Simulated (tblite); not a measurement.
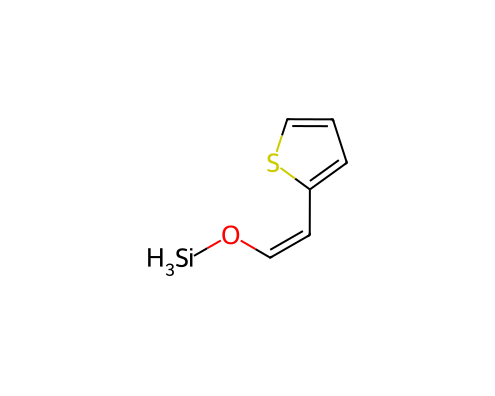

The drawing above gives the connectivity. The geometry was computed by an optimisation with GFN2-xTB. A GFN2-xTB frequency run at this geometry shows a minimum.

What does the molecule look like in three dimensions?

It has 17 atoms: 6 carbon, 8 hydrogen, 1 oxygen, 1 sulfur and 1 silicon (C6H8OSSi). SMILES: `[SiH3]O/C=C\c1cccs1`. Independent rings (smallest set): 1 of 5 members, 1 of them aromatic. Among its groups: alkene, Si–H bond, Si–O bond. Coordination: 1 Si tetrahedral; 1 O bent; 6 C trigonal planar; 1 S bent.

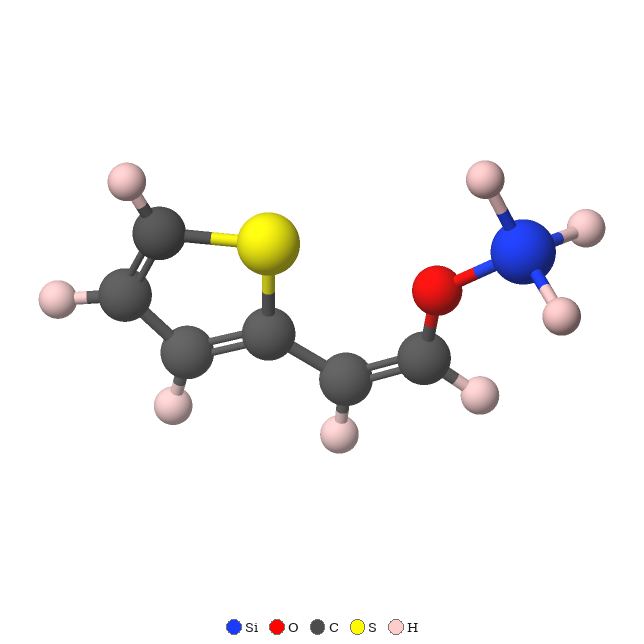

The GFN2-xTB harmonic vibrations run behind this (17 atoms in its input) took 0.79 s of wall time on one thread of Arm Neoverse V1, with a peak memory of 0.18 GiB. The host was shared with other jobs, which can slow a run.
